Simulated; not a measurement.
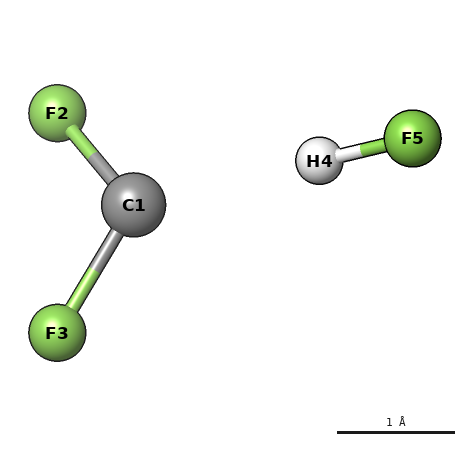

Computed geometry: PBE0-D4/def2-TZVP optimisation.

What are the angles F2–C1–F3?

```json
{"angle": "F2–C1–F3", "degrees": "106.4"}
```

Cost: the PBE0-D4/def2-TZVP run behind this (5 atoms in its input) took 17 s of wall time on 2 threads (processor not recorded). The program was a development build.
